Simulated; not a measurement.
## No³⁺: atomic calculation

- system: the No³⁺ ion in the configuration [Rn] 5f13 (high spin).
- method: scalar-relativistic Kohn-Sham, r2SCAN, spin-polarised, spherical densities, finite nucleus (the in-house radial solver)

Results in brief:

| quantity | value |
| --- | --- |
| outcome | converged |
| total energy | −36544.3384 hartree |
| kinetic energy | 45165.0560 hartree |
| electron–nucleus energy | −94433.9437 hartree |
| Hartree energy | 13295.2028 hartree |
| exchange–correlation energy | −570.653495 hartree |
| radius at density 0.001 e/bohr³ | 3.22 bohr |
| SCF iterations | 13 |
| hardware | 1 thread of Arm Neoverse N1, 69 GiB of memory available, shared host |

Input file:
```
Z 102
configuration [Hg] 5f13 6p3 6p3
relativity scalar-relativistic
functional r2scan,r2scan
spin polarised
nucleus finite rms 5.8989 fm
c 137.035999084
```

Energies in input and log are in hartree, lengths in bohr (the nuclear radius in fm).

Launched within a batch (the task file carries these settings):
```bash
python <driver script> task.json out
```

Log:
```
1s      1   1.0000       -5517.06938171
2s      1   1.0000       -1077.30362755
2p      1   3.0000        -857.68470910
3s      1   1.0000        -282.04706106
3p      1   3.0000        -222.31485579
3d      1   5.0000        -178.47969106
4s      1   1.0000         -77.06849019
4p      1   3.0000         -57.59815702
4d      1   5.0000         -40.80694363
4f      1   7.0000         -24.07465043
5s      1   1.0000         -18.73518782
5p      1   3.0000         -12.49874805
5d      1   5.0000          -6.68149236
5f      1   7.0000          -1.36821235
6s      1   1.0000          -3.51988847
6p      1   3.0000          -2.04554438
1s      2   1.0000       -5517.06940120
2s      2   1.0000       -1077.30359254
2p      2   3.0000        -857.68458197
3s      2   1.0000        -282.03848549
3p      2   3.0000        -222.30556984
3d      2   5.0000        -178.47253386
4s      2   1.0000         -77.06464894
4p      2   3.0000         -57.59599518
4d      2   5.0000         -40.80400488
4f      2   7.0000         -24.06773600
5s      2   1.0000         -18.71344284
5p      2   3.0000         -12.46908923
5d      2   5.0000          -6.64736052
5f      2   6.0000          -1.33720701
6s      2   1.0000          -3.49587902
6p      2   3.0000          -2.03109743
Etot -36544.33837153438
Ekin 45165.056033562214
Encl -94433.94374712306
Eh 13295.202837389525
Exc -570.6534953630515
err 4.571978431761219e-06
it 13
```

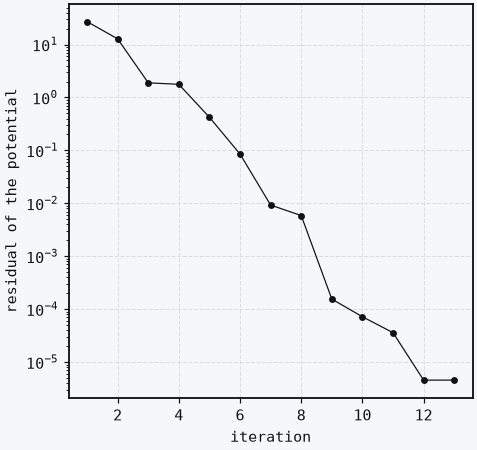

*Convergence: residual of the potential against the iteration.*

The residual falls almost steadily, with no more than small rises or pauses. It goes from 27 to 4.6×10⁻⁶ in 13 steps.

Orbitals:

```csv
orbital,occupation,energy (eV),⟨r⟩ (bohr),outer maximum (bohr)
1s down,1,−150127.1,0.01161,0.00663
1s up,1,−150127.1,0.01161,0.00663
2s up,1,−29314.9,0.04868,0.0408
2s down,1,−29314.9,0.04868,0.0408
2p up,3,−23338.8,0.04691,0.0361
2p down,3,−23338.8,0.04691,0.0361
3s up,1,−7674.9,0.1260,0.117
3s down,1,−7674.7,0.1260,0.117
3p up,3,−6049.5,0.1328,0.122
3p down,3,−6049.2,0.1328,0.122
3d up,5,−4856.7,0.1217,0.100
3d down,5,−4856.5,0.1216,0.100
4s up,1,−2097.1,0.2701,0.258
4s down,1,−2097.0,0.2701,0.258
4p up,3,−1567.3,0.2955,0.281
4p down,3,−1567.3,0.2956,0.281
4d up,5,−1110.4,0.3054,0.284
4d down,5,−1110.3,0.3054,0.284
4f up,7,−655.105,0.2946,0.242
4f down,7,−654.916,0.2946,0.242
5s up,1,−509.810,0.5476,0.525
5s down,1,−509.219,0.5473,0.525
5p up,3,−340.108,0.6221,0.589
5p down,3,−339.301,0.6218,0.589
5d up,5,−181.813,0.7154,0.654
5d down,5,−180.884,0.7152,0.654
6s up,1,−95.781,1.196,1.09
6s down,1,−95.128,1.199,1.10
6p up,3,−55.662,1.498,1.33
6p down,3,−55.269,1.503,1.33
5f up,7,−37.231,1.001,0.779
5f down,6,−36.387,1.006,0.779
```

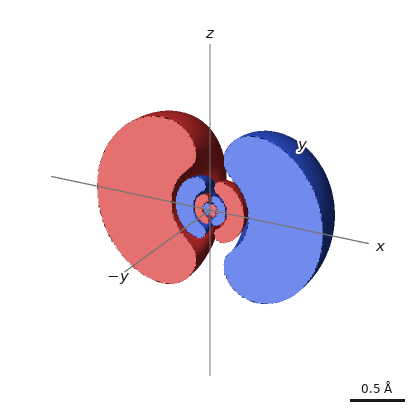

*One occupied orbital of up spin is shown. The surface of constant |ψ| that holds about 85 % of the electron is drawn, blue where ψ is positive and red where it is negative, with the half in front of the xz plane cut away and the cut face painted. The radial function comes from the spherical calculation and is multiplied by a real spherical harmonic; the overall sign is chosen so that the largest lobe of P(r) is positive; at the scalar-relativistic level it is the large component.*

It is 6p(x) of up spin. It has the nodal plane yz and 4 radial nodes, at r = 0.0517, 0.146, 0.332 and 0.734 bohr; only the outer 3 can be made out at this scale. The outermost maximum of P² lies at 1.33 bohr, ⟨r⟩ = 1.50 bohr, 90 % of the charge lies within 2.16 bohr, and the eigenvalue is −55.7 eV, with 3 electrons in the shell for this spin.

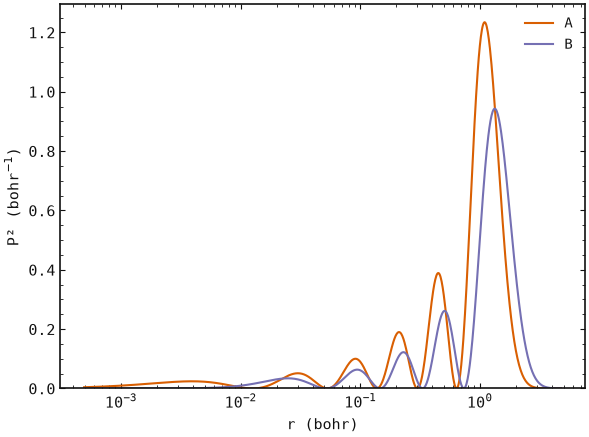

*The radial probability densities P² of 6s up and 6p up.*

A is 6s up; B is 6p up. 6s up: outer maximum at 1.09 bohr, ⟨r⟩ = 1.20 bohr, 5 nodes, eigenvalue −95.8 eV; 6p up: outer maximum at 1.33 bohr, ⟨r⟩ = 1.50 bohr, 4 nodes, eigenvalue −55.7 eV.

Timing: the run behind this took 0.42 s of wall time on one thread of Arm Neoverse N1. The machine was shared with other jobs, which can slow a run.
